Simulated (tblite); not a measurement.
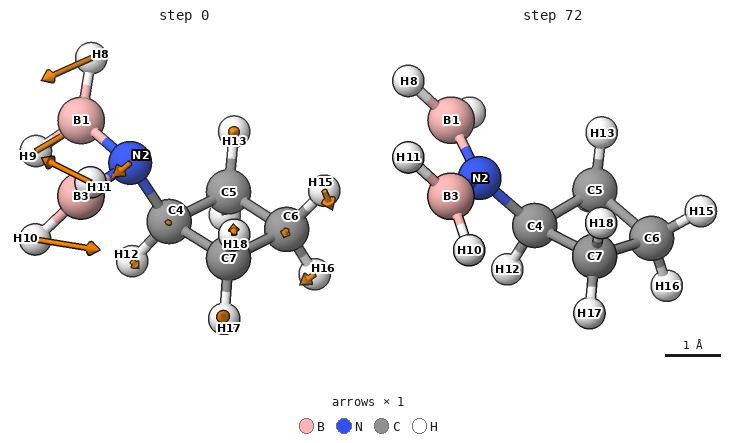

The structure of C₄H₁₁B₂N before (left) and after (right) a relaxation, at one scale. The orange arrows give the displacements, at their true length.

The picture is a ball-and-stick view, seen from a free direction.

These are results of GFN2-xTB geometry optimisation, gas phase (tblite 0.8.0), not measurements. 

What changed between the two?

The largest moves after the best rigid fit, 1.49 Å, are those of H atoms. By element the largest moves are H 1.49 Å, N 0.48 Å, C 0.21 Å, B 0.04 Å. Some distances before and after: B–N 1.534 → 1.413 Å, B–N 1.513 → 1.413 Å, C–H 1.123 → 1.088 Å, C–N 1.482 → 1.459 Å. Among the angles between lasting bonds that change: B–N–B 107.0° → 122.2°, B–N–C 109.7° → 118.7°, H–C–H 114.5° → 109.3°. The energy falls by 2.117 eV in 72 geometry steps. The run took 0.34 s on 1 thread of Arm Neoverse V2 (shared host).
